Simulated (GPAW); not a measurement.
## Work function of Ti2NCl2 MXene monolayer at several levels

Wanted: work functions and dipole of Ti2NCl2 MXene monolayer, with the cost of each level.

Method: GPAW, PAW setups; layer in a repeated cell with vacuum, relaxation of atoms and in-plane cell, in the first sound run; inputs show where later runs differ, in GPAW 26.7.0.

## (1) The structure

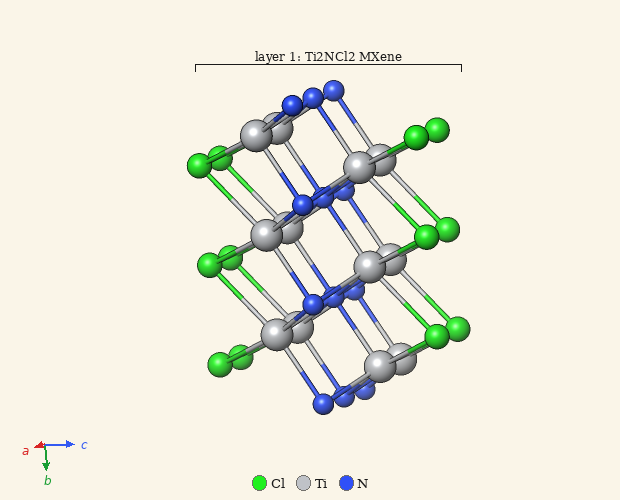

The cell as given, from the side, with the c axis across the page (chlorine green, titanium light grey, nitrogen blue). 2×3×1 cells are drawn. Some periodic images of atoms are drawn too.

The cell holds 5 atoms: 2 Cl, 2 Ti and 1 N. Cell: a = 3.029 Å, b = 3.029 Å, c = 19.851 Å, α = 90.0°, β = 90.0°, γ = 120.0°. Vacuum lies along c.

## (2) Relaxation

Forces are removed first; all later runs use this geometry.

The input, run.py:

```python
import json
import numpy as np
from ase import Atoms
from ase.filters import FrechetCellFilter
from ase.optimize import BFGS
from gpaw import GPAW, PW

slab = Atoms(
    ['Cl', 'Ti', 'N', 'Ti', 'Cl'],
    positions=[
        [-0.00000, 1.74864, 7.00000],
        [1.51437, 0.87432, 8.73027],
        [0.00000, 0.00000, 9.92533],
        [-0.00000, 1.74864, 11.12039],
        [1.51437, 0.87432, 12.85067]],
    cell=[[3.02874, 0.0, 0.0], [-1.51437, 2.62297, 0.0], [0.0, 0.0, 19.8507]],
    pbc=[True, True, True])

slab.calc = GPAW(mode=PW(600), xc='PBE', kpts={'size': (12, 12, 1), 'gamma': True},
                 occupations={'name': 'fermi-dirac', 'width': 0.05}, nbands='160%',
                 convergence={'density': 1e-05}, maxiter=200,
                 symmetry={'tolerance': 1e-3}, txt='slab.txt')
result = {}
# The in-plane cell is free; stress needs a cell that repeats along all three vectors
path = []
opt = BFGS(FrechetCellFilter(slab, mask=[1, 1, 0, 0, 0, 1]), maxstep=0.2)
opt.attach(lambda: path.append((slab.get_potential_energy(), slab.positions.tolist(), slab.get_forces().tolist())))
result['relaxed'] = bool(opt.run(fmax=0.02, steps=45))
result['path'] = path
result['cell'] = slab.cell.tolist()
print('in-plane lattice', slab.cell.cellpar().round(4)[[0, 1, 5]])
energy = slab.get_potential_energy()
fermi = slab.calc.get_fermi_level()
v = slab.calc.get_electrostatic_potential().mean((0, 1)) - fermi
n = slab.calc.get_pseudo_density().mean((0, 1))
L = slab.cell[2, 2]
z = np.arange(len(v)) * L / len(v)
low, high = slab.positions[:, 2].min(), slab.positions[:, 2].max()
below, above = np.interp([low - 4.8, high + 4.8], z, v)
slopes = [np.interp(x, z, np.gradient(v, z)) for x in (low - 4.8, high + 4.8)]
eps = np.array([[slab.calc.get_eigenvalues(k, s) for k in range(len(slab.calc.get_ibz_k_points()))]
                for s in range(slab.calc.get_number_of_spins())]) - fermi
top, bottom = eps[eps < 0].max(), eps[eps > 0].min()
dipole = slab.get_dipole_moment()[2]
print(f'energy {energy:.4f} eV, Fermi level {fermi:.4f} eV, dipole {dipole:.5f} e A')
print(f'potential 4.8 A off the faces, from the Fermi level: lower {below:.4f} eV, upper {above:.4f} eV')
print(f'slope of the potential there: lower {slopes[0]:.5f}, upper {slopes[1]:.5f} eV/A')
print(f'nearest levels on the mesh: {top:.4f} and {bottom:.4f} eV')
print('magnetic moment', round(slab.get_magnetic_moment(), 3))
result.update(energy=energy, fermi=fermi, dipole=dipole, below=below, above=above, slopes=slopes, edges=[top, bottom],
              z=z.tolist(), v=v.tolist(), n=n.tolist(), positions=slab.positions.tolist(),
              forces=slab.get_forces(apply_constraint=False).tolist(), moments=slab.get_magnetic_moments().tolist())
json.dump(result, open('result.json', 'w'))
```

The run is started by

```console
> OMP_NUM_THREADS=1 OPENBLAS_NUM_THREADS=1 python run.py
```

Log:

```text
Step          Energy          fmax
BFGS:    0      -32.771370        1.581497
BFGS:    1      -32.865040        0.978903
BFGS:    2      -33.019615        0.763954
BFGS:    3      -33.088241        0.805960
BFGS:    4      -33.314603        0.803507
BFGS:    5      -33.385876        0.647688
BFGS:    6      -33.418100        0.383683
BFGS:    7      -33.426346        0.240247
BFGS:    8      -33.428740        0.286998
BFGS:    9      -33.430937        0.181866
BFGS:   10      -33.430608        0.047041
BFGS:   11      -33.430669        0.002470
in-plane lattice [  3.2105   3.2105 120.    ]
energy -33.4221 eV, Fermi level 1.0988 eV, dipole -0.00057 e A
potential 4.8 A off the faces, from the Fermi level: lower 4.2914 eV, upper 4.2942 eV
slope of the potential there: lower -0.00084, upper -0.00034 eV/A
nearest levels on the mesh: -0.0207 and 0.0080 eV
magnetic moment 0.0
```

Run time: 10 min. Hardware: 1 thread of Intel Xeon Platinum 8488C (Sapphire Rapids), shared host; peak memory 0.5 GiB.

This run has no spin polarisation, although Ti can carry a moment.

Numbers from this step:

```
dipole along the normal                    : -5.67e-4 e·Å
levels nearest the Fermi level on the mesh : -0.02065, 0.007971 eV from the Fermi level
```

The electrostatic potential energy of an electron (without an applied field's), less the Fermi level, planar mean oscillates, so the rows of the table below give means over windows of 1.49 Å about each position, cut where the curve ends. Its maxima inside the range that stand out by 2 % of the span (Å: eV): 8.0: -4.10, 9.5: -9.68, 10.3: -9.68, 11.8: -4.09. Its minima: 7.2: -19.3, 8.9: -17.1, 9.9: -14.4, 10.9: -17.1, 12.7: -19.3.

Electrostatic potential energy of an electron (without an applied field's), less the Fermi level, planar mean against z; means over each step:

```csv
z (Å),"electrostatic potential energy of an electron (without an applied field's), less the Fermi level, planar mean (eV)"
0.74,4.29
2.23,4.29
3.72,4.29
5.21,4.15
6.70,-6.62
8.19,-9.38
9.68,-12.3
11.17,-11.3
12.66,-9.98
14.15,3.58
15.64,4.29
17.13,4.29
18.62,4.29
```

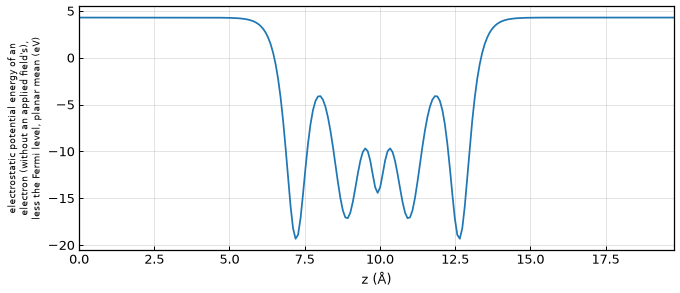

Electrostatic potential energy of an electron (without an applied field's), less the Fermi level, planar mean against z.

The pseudo valence density, planar mean oscillates, so the rows of the table below give means over windows of 1.49 Å about each position, cut where the curve ends. Its maxima inside the range that stand out by 2 % of the span (Å: e/Å³): 7.4: 0.558, 8.9: 1.41, 10.9: 1.41, 12.4: 0.558. Its minima: 8.1: 0.333, 9.6: 0.718, 11.7: 0.333.

Pseudo valence density, planar mean against z; means over each step:

```csv
z (Å),"pseudo valence density, planar mean (e/Å³)"
3.72,5.7e-5
5.21,0.00911
6.70,0.347
8.19,0.661
9.68,0.849
11.17,0.856
12.66,0.465
14.15,0.0470
15.64,2.9e-4
17.13,2.3e-6
```

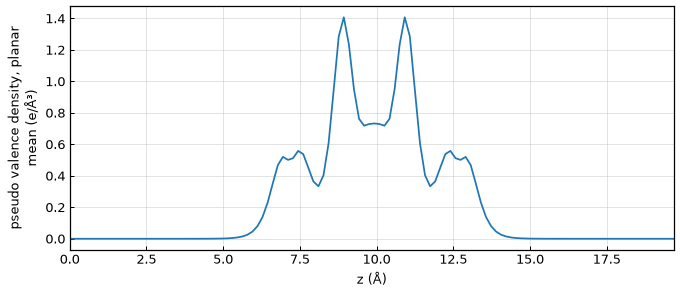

Pseudo valence density, planar mean, plotted against z.

The relaxation lowered the energy of the cell by 0.658 eV (energies extrapolated to zero smearing; the optimiser's log prints free energies). The largest force left on a free atom is 0.0025 eV/Å.

## (3) The slab's potential

The work function is the vacuum plateau of the electrostatic potential less the Fermi level; a dipole layer lets the two faces have plateaus of their own.

This step: GPAW, PAW setups; slab in vacuum (GPAW 26.7.0).

The cell differs from the one that the last finished run ended in (c 19.851 → 19.436 Å).

run.py: that of step 2 with these lines changed.

```diff
@@ -3,4 +3,2 @@
 from ase import Atoms
-from ase.filters import FrechetCellFilter
-from ase.optimize import BFGS
 from gpaw import GPAW, PW
@@ -10,23 +8,16 @@
     positions=[
-        [-0.00000, 1.74864, 7.00000],
-        [1.51437, 0.87432, 8.73027],
-        [0.00000, 0.00000, 9.92533],
-        [-0.00000, 1.74864, 11.12039],
-        [1.51437, 0.87432, 12.85067]],
-    cell=[[3.02874, 0.0, 0.0], [-1.51437, 2.62297, 0.0], [0.0, 0.0, 19.8507]],
-    pbc=[True, True, True])
+        [-0.00000, 1.85358, 7.00000],
+        [1.60525, 0.92679, 8.69185],
+        [0.00000, 0.00000, 9.71821],
+        [-0.00000, 1.85358, 10.74458],
+        [1.60525, 0.92679, 12.43644]],
+    cell=[[3.2105, -0.0, 0.0], [-1.60525, 2.78038, 0.0], [0.0, 0.0, 19.4364]],
+    pbc=[True, True, False])
 
-slab.calc = GPAW(mode=PW(600), xc='PBE', kpts={'size': (12, 12, 1), 'gamma': True},
+slab.calc = GPAW(mode=PW(500), xc='PBE', kpts={'size': (12, 12, 1), 'gamma': True},
                  occupations={'name': 'fermi-dirac', 'width': 0.05}, nbands='160%',
                  convergence={'density': 1e-05}, maxiter=200,
+                 poissonsolver={'dipolelayer': 'xy'},
                  symmetry={'tolerance': 1e-3}, txt='slab.txt')
 result = {}
-# The in-plane cell is free; stress needs a cell that repeats along all three vectors
-path = []
-opt = BFGS(FrechetCellFilter(slab, mask=[1, 1, 0, 0, 0, 1]), maxstep=0.2)
-opt.attach(lambda: path.append((slab.get_potential_energy(), slab.positions.tolist(), slab.get_forces().tolist())))
-result['relaxed'] = bool(opt.run(fmax=0.02, steps=45))
-result['path'] = path
-result['cell'] = slab.cell.tolist()
-print('in-plane lattice', slab.cell.cellpar().round(4)[[0, 1, 5]])
 energy = slab.get_potential_energy()
```

Log:

```text
energy -32.9424 eV, Fermi level 1.2150 eV, dipole 0.00055 e A
potential 4.8 A off the faces, from the Fermi level: lower 4.2998 eV, upper 4.2888 eV
slope of the potential there: lower -0.00030, upper 0.00030 eV/A
nearest levels on the mesh: -0.0215 and 0.0083 eV
magnetic moment 0.0
```

Run time: 62 s. Hardware: 1 thread; peak memory 0.25 GiB.

This step gave:

```
dipole along the normal                    : 5.46e-4 e·Å
levels nearest the Fermi level on the mesh : -0.02154, 0.008332 eV from the Fermi level
upper work function                        : 4.289 eV
lower work function                        : 4.300 eV
```

The electrostatic potential energy of an electron (without an applied field's), less the Fermi level, planar mean oscillates, so the rows of the table below give means over windows of 1.57 Å about each position, cut where the curve ends. Its maxima inside the range that stand out by 2 % of the span (Å: eV): 7.8: -4.06, 9.3: -9.76, 10.1: -9.76, 11.7: -4.06. Its minima: 7.0: -19.3, 8.7: -17.2, 9.7: -14.5, 10.7: -17.2, 12.4: -19.3.

Electrostatic potential energy of an electron (without an applied field's), less the Fermi level, planar mean against z; means over each step:

```csv
z (Å),"electrostatic potential energy of an electron (without an applied field's), less the Fermi level, planar mean (eV)"
0.79,4.30
2.35,4.30
3.92,4.30
5.49,3.50
7.06,-9.81
8.63,-11.7
10.20,-13.3
11.77,-10.1
13.34,-1.02
14.91,4.26
16.48,4.29
18.05,4.29
```

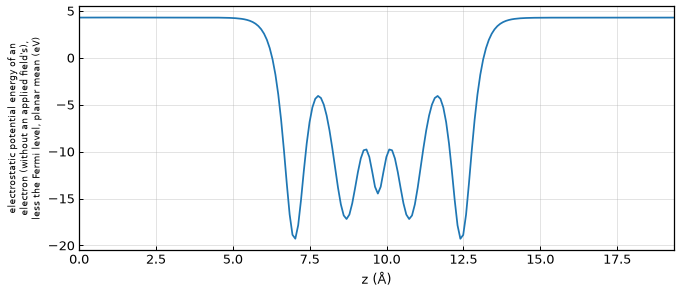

Electrostatic potential energy of an electron (without an applied field's), less the Fermi level, planar mean against z.

The pseudo valence density, planar mean oscillates, so the rows of the table below give means over windows of 1.48 Å about each position, cut where the curve ends. Its maxima inside the range that stand out by 2 % of the span (Å: e/Å³): 7.2: 0.555, 8.7: 1.41, 10.7: 1.41, 12.2: 0.555. Its minima: 8.0: 0.345, 10.0: 0.722, 11.5: 0.345.

Table of pseudo valence density, planar mean by z; means over each step:

```csv
z (Å),"pseudo valence density, planar mean (e/Å³)"
3.70,1.0e-4
5.18,0.0165
6.66,0.400
8.14,0.738
9.62,0.802
11.10,0.818
12.58,0.448
14.06,0.0324
15.54,2.0e-4
17.02,1.9e-6
```

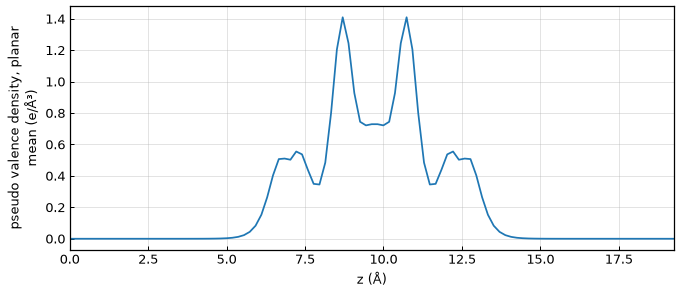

Pseudo valence density, planar mean against z.

The potential is flat to 3.0e-4 eV/Å where it is read, so the vacuum is wide enough.

## (4) Self-consistent run: xc = "vdW-DF2"

The same geometry under vdW-DF2, to see how far the functional moves the levels against the vacuum (the van der Waals functionals take revPBE setups).

run.py: that of step 3 with these lines changed.

```diff
@@ -16,3 +16,3 @@
 
-slab.calc = GPAW(mode=PW(500), xc='PBE', kpts={'size': (12, 12, 1), 'gamma': True},
+slab.calc = GPAW(mode=PW(500), xc='vdW-DF2', kpts={'size': (12, 12, 1), 'gamma': True},
                  occupations={'name': 'fermi-dirac', 'width': 0.05}, nbands='160%',
```

Log:

```text
energy -181.1209 eV, Fermi level 0.8571 eV, dipole 0.00054 e A
potential 4.8 A off the faces, from the Fermi level: lower 4.8115 eV, upper 4.8005 eV
slope of the potential there: lower -0.00112, upper 0.00112 eV/A
nearest levels on the mesh: -0.0241 and 0.0117 eV
magnetic moment 0.0
```

Wall time 72 s (1 thread); peak memory 0.43 GiB.

Numbers from this step:

| Quantity | Value |
| --- | --- |
| dipole along the normal | 5.44e-4 e·Å |
| levels nearest the Fermi level on the mesh | -0.02405, 0.01174 eV from the Fermi level |
| upper work function | 4.801 eV |
| lower work function | 4.811 eV |

The electrostatic potential energy of an electron (without an applied field's), less the Fermi level, planar mean oscillates, so the rows of the table below give means over windows of 1.57 Å about each position, cut where the curve ends. Its maxima inside the range that stand out by 2 % of the span (Å: eV): 7.8: -4.03, 9.3: -9.71, 10.1: -9.71, 11.7: -4.03. Its minima: 7.0: -19.0, 8.7: -17.2, 9.7: -14.4, 10.7: -17.2, 12.4: -19.0.

Table of electrostatic potential energy of an electron (without an applied field's), less the Fermi level, planar mean by z; means over each step:

```csv
z (Å),"electrostatic potential energy of an electron (without an applied field's), less the Fermi level, planar mean (eV)"
0.79,4.81
2.35,4.81
3.92,4.80
5.49,3.95
7.06,-9.59
8.63,-11.7
10.20,-13.3
11.77,-10.0
13.34,-0.634
14.91,4.76
16.48,4.80
18.05,4.80
```

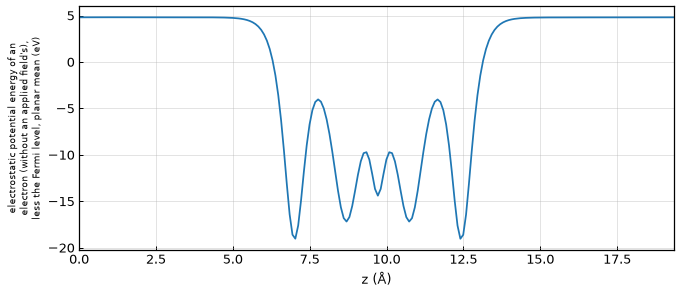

Electrostatic potential energy of an electron (without an applied field's), less the Fermi level, planar mean against z.

The pseudo valence density, planar mean oscillates, so the rows of the table below give means over windows of 1.48 Å about each position, cut where the curve ends. Its maxima inside the range that stand out by 2 % of the span (Å: e/Å³): 7.2: 0.558, 8.7: 1.41, 10.7: 1.41, 12.2: 0.558. Its minima: 8.0: 0.341, 10.0: 0.723, 11.5: 0.341.

Table of pseudo valence density, planar mean by z; means over each step:

```csv
z (Å),"pseudo valence density, planar mean (e/Å³)"
3.70,1.3e-4
5.18,0.0171
6.66,0.400
8.14,0.737
9.62,0.803
11.10,0.816
12.58,0.449
14.06,0.0330
15.54,2.4e-4
17.02,5.0e-6
```

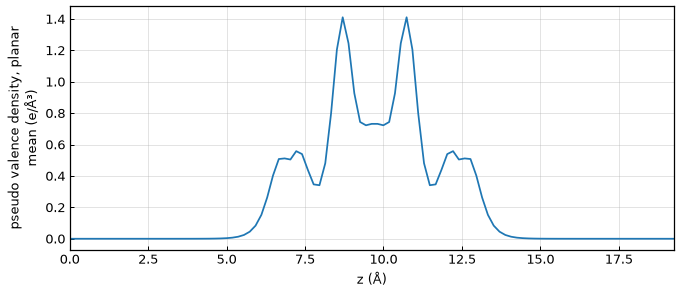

Pseudo valence density, planar mean, plotted against z.

Force by atom:

```csv
atom,x (eV/Å),y (eV/Å),z (eV/Å),size
Cl1,0.000,0.000,-0.510,0.510
Ti2,0.000,0.000,-0.304,0.304
N3,0.000,0.000,0.000,0.000
Ti4,0.000,0.000,0.304,0.304
Cl5,0.000,0.000,0.510,0.510
```

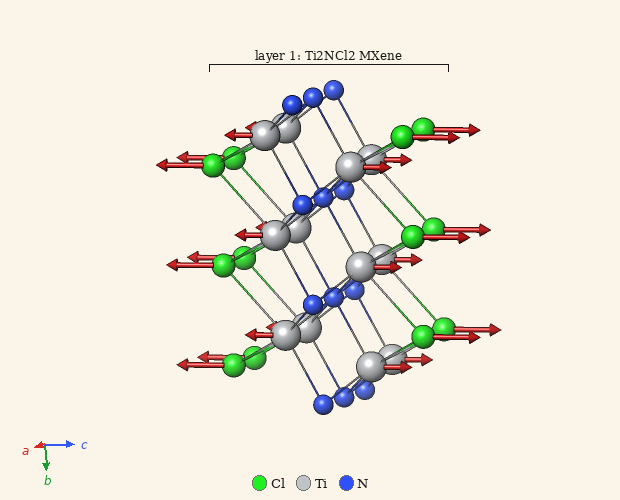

Force as arrows, the longest 0.510 eV/Å. 2×3×1 cells are drawn. Some periodic images of atoms are drawn too.

The upper face's work function is 4.801 eV, against 4.289 eV in the first plane-wave PBE run at this geometry.

## (5) Self-consistent run: xc = "revPBE"

The same geometry under revPBE, to see how far the functional moves the levels against the vacuum.

run.py: that of step 4 with these lines changed.

```diff
@@ -16,3 +16,3 @@
 
-slab.calc = GPAW(mode=PW(500), xc='vdW-DF2', kpts={'size': (12, 12, 1), 'gamma': True},
+slab.calc = GPAW(mode=PW(500), xc='revPBE', kpts={'size': (12, 12, 1), 'gamma': True},
                  occupations={'name': 'fermi-dirac', 'width': 0.05}, nbands='160%',
```

Log:

```text
energy -31.2609 eV, Fermi level 1.3152 eV, dipole 0.00055 e A
potential 4.8 A off the faces, from the Fermi level: lower 4.1908 eV, upper 4.1799 eV
slope of the potential there: lower -0.00030, upper 0.00030 eV/A
nearest levels on the mesh: -0.0201 and 0.0086 eV
magnetic moment 0.0
```

Elapsed: 60 s, on 1 thread; peak memory 0.25 GiB.

This step gave:

- dipole along the normal: 5.46e-4 e·Å
- levels nearest the Fermi level on the mesh: -0.02009, 0.008650 eV from the Fermi level
- upper work function: 4.180 eV
- lower work function: 4.191 eV

The electrostatic potential energy of an electron (without an applied field's), less the Fermi level, planar mean oscillates, so the rows of the table below give means over windows of 1.57 Å about each position, cut where the curve ends. Its maxima inside the range that stand out by 2 % of the span (Å: eV): 7.8: -4.15, 9.3: -9.85, 10.1: -9.86, 11.7: -4.16. Its minima: 7.0: -19.4, 8.7: -17.3, 9.7: -14.6, 10.7: -17.3, 12.4: -19.4.

The electrostatic potential energy of an electron (without an applied field's), less the Fermi level, planar mean by z; means over each step:

```csv
z (Å),"electrostatic potential energy of an electron (without an applied field's), less the Fermi level, planar mean (eV)"
0.79,4.19
2.35,4.19
3.92,4.19
5.49,3.40
7.06,-9.89
8.63,-11.8
10.20,-13.4
11.77,-10.2
13.34,-1.10
14.91,4.15
16.48,4.18
18.05,4.18
```

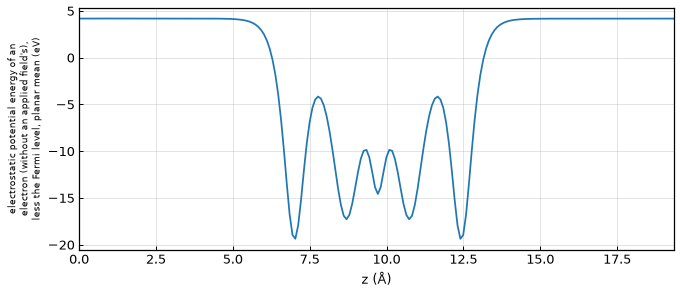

Electrostatic potential energy of an electron (without an applied field's), less the Fermi level, planar mean, plotted against z.

The upper face's work function is 4.180 eV, against 4.289 eV in the first plane-wave PBE run at this geometry.

## (6) Self-consistent run: xc = "RPBE"

The same geometry under RPBE, to see how far the functional moves the levels against the vacuum.

run.py: that of step 5 with these lines changed.

```diff
@@ -16,3 +16,3 @@
 
-slab.calc = GPAW(mode=PW(500), xc='revPBE', kpts={'size': (12, 12, 1), 'gamma': True},
+slab.calc = GPAW(mode=PW(500), xc='RPBE', kpts={'size': (12, 12, 1), 'gamma': True},
                  occupations={'name': 'fermi-dirac', 'width': 0.05}, nbands='160%',
```

Log:

```text
energy -30.9757 eV, Fermi level 1.3265 eV, dipole 0.00055 e A
potential 4.8 A off the faces, from the Fermi level: lower 4.1922 eV, upper 4.1813 eV
slope of the potential there: lower -0.00029, upper 0.00030 eV/A
nearest levels on the mesh: -0.0197 and 0.0088 eV
magnetic moment 0.0
```

Wall time 61 s (1 thread); peak memory 0.25 GiB.

This step gave:

- levels nearest the Fermi level on the mesh: -0.01965, 0.008791 eV from the Fermi level
- upper work function: 4.181 eV
- lower work function: 4.192 eV

The upper face's work function is 4.181 eV, against 4.289 eV in the first plane-wave PBE run at this geometry.

## (7) OptPBE vdW: xc = "optPBE-vdW"

The same geometry under optPBE-vdW, to see how far the functional moves the levels against the vacuum (the van der Waals functionals take revPBE setups).

run.py: that of step 6 with these lines changed.

```diff
@@ -16,3 +16,3 @@
 
-slab.calc = GPAW(mode=PW(500), xc='RPBE', kpts={'size': (12, 12, 1), 'gamma': True},
+slab.calc = GPAW(mode=PW(500), xc='optPBE-vdW', kpts={'size': (12, 12, 1), 'gamma': True},
                  occupations={'name': 'fermi-dirac', 'width': 0.05}, nbands='160%',
```

Log:

```text
energy -61.3057 eV, Fermi level 1.0117 eV, dipole 0.00054 e A
potential 4.8 A off the faces, from the Fermi level: lower 4.5718 eV, upper 4.5609 eV
slope of the potential there: lower -0.00031, upper 0.00031 eV/A
nearest levels on the mesh: -0.0227 and 0.0103 eV
magnetic moment 0.0
```

It took 77 s on 1 thread; peak memory 0.43 GiB.

Numbers from this step:

```yaml
dipole_along_the_normal: 5.45e-4 e·Å
levels_nearest_the_fermi_level_on_the_mesh: -0.02270, 0.01030 eV from the Fermi level
upper_work_function: 4.561 eV
lower_work_function: 4.572 eV
```

The upper face's work function is 4.561 eV, against 4.289 eV in the first plane-wave PBE run at this geometry.

(Part 1 of 2 ends here.)

[Logs are printed without paths, hosts, clocks, repeated set-up lines and the standing remarks that a program may print on its own settings, such as how far it seeks lower states.]

[Hosts, paths, dates, database ids (printed as entryN), source tags and the programs' standing remarks are cut or masked in the printed files.]
